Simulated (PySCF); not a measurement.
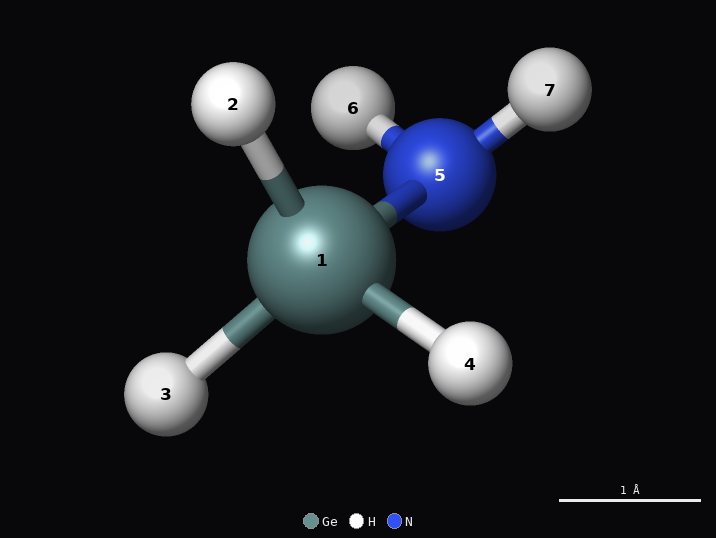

Numbered structure. The geometry was computed by an optimisation with PBE0-D4/def2-TZVP. No frequency run is at hand to confirm it as a minimum.

List the bonds and their lengths.

```tsv
bond	length (Å)
Ge1–H2	1.548
Ge1–H3	1.536
Ge1–H4	1.536
Ge1–N5	1.843
N5–H6	1.011
N5–H7	1.011
```

Cost: the PBE0-D4/def2-TZVP relaxation behind this (7 atoms in its input) took 20 s of wall time on 4 threads of Arm Neoverse V1. The host was shared with other jobs.
